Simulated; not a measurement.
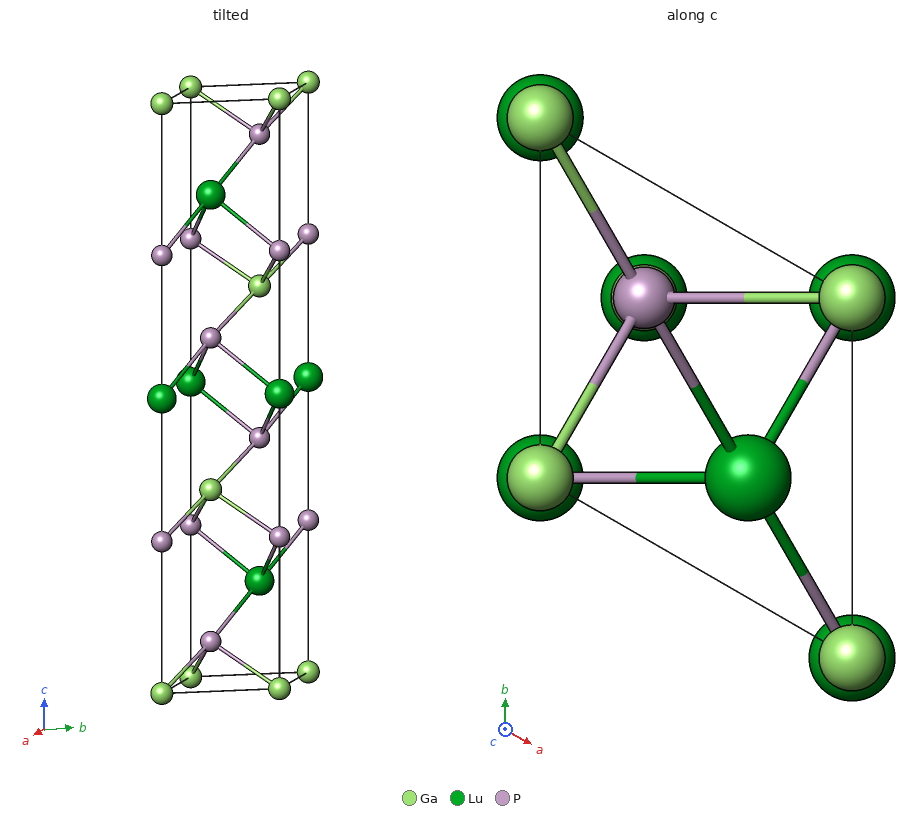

The image is a ball-and-stick drawing of a crystal, viewed slightly off an axis and along the c axis. The conventional unit cell is outlined; an atom on or near a face, edge or corner is repeated at each equivalent position.

LuGaP$_{2}$, space group R-3m (No. 166), a = 3.791 Å, b = 3.791 Å, c = 18.407 Å, α = 90.00°, β = 90.00°, γ = 120.00°. The initial geometry was a structure type filled with these elements by a generator (whether the compound takes this form wasn't checked). Earlier steps of the study, as a rule a relaxation of our own, may have changed the cell and positions, so they can lie some per cent off the listed ones. A calculation with the program used it as input.

This one geometry was computed with an electronic-structure code (DFT, plane waves, PAW) at three levels of theory: PBE with spin-orbit coupling, PBE and r2SCAN. It was relaxed beforehand with r2SCAN.

> How does the band gap change with the level of theory?

All levels give a metal.

> Collect the results in a table.

| level | cutoff (eV) | k-mesh of the run's cell | gap (eV) | pressure (GPa) |
| --- | --- | --- | --- | --- |
| PBE with spin-orbit coupling | 420 | 8×8×8 | metal | 1.3 |
| PBE | 420 | 8×8×8 | metal | 1.5 |
| r2SCAN | 500 | 8×8×8 | metal | 0.0 |

Gaps are taken on the k-mesh, the band path or extra points of each run.

Timing: 3 timed runs behind this (inputs of 4 atoms) took 8.6 to 71 s of wall time each, on 2 threads of Arm Neoverse V1. Among them: PBE band structure, 8.6 s; r2SCAN single point, 17 s. Launch command: `dft run input.yaml --threads 2 --pin off --max-ram 2211MiB --backend cpu --events-out ev --progress --plain --runs-dir out`. Each time covers all that its run computed. The hosts were shared, so the times are rough. The program was a development build.
